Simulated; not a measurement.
# States across oligothiophene with one unit, isocyanide ends, between Au electrodes

The density of states of oligothiophene with one unit, isocyanide ends, between Au electrodes, layer by layer along the current (PBE). Dotted lines bound the molecule, the dashed one is the Fermi level; the scale's end colour stands for higher values too. Spin–orbit coupling is left out.

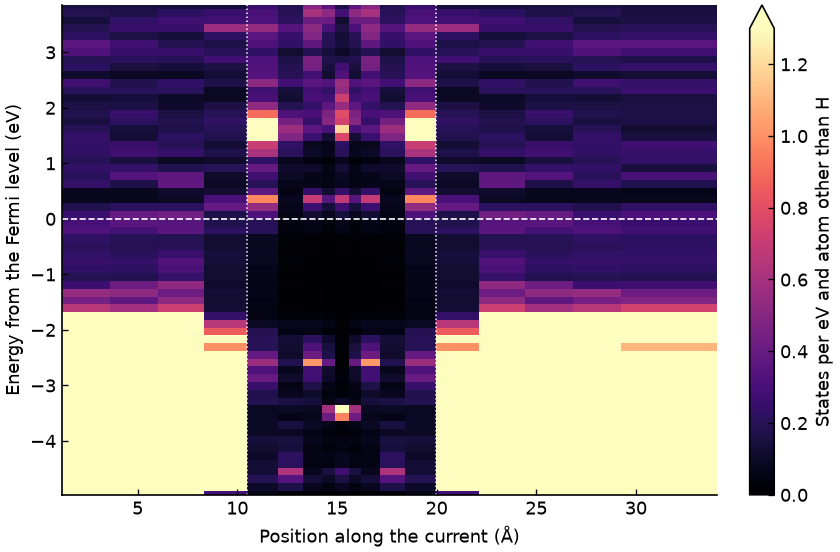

Within 0.15 eV of the Fermi level the electrodes' full layers have 0.28 to 0.39 states per eV and atom. In the molecule's layers it is 0.052 to 0.26 (C), about 0.045 (N) and about 0.10 (S), counted for each atom other than hydrogen. How many electrons get through, the map alone doesn't tell. Semilocal functionals put a molecule's levels too close to the Fermi level, which as a rule makes such junctions conduct too well.

Values given without a source come from calculations.

Cost of the run (SCF, transmission and DOS, PBE, H2Au74C6SN2, 85 atoms, k-mesh 4×4×1, cutoff 420 eV): 7.7 min of wall time on 1 × NVIDIA GB200 (shared by up to 2 runs) with 16 threads of Arm Neoverse V2, shared host.
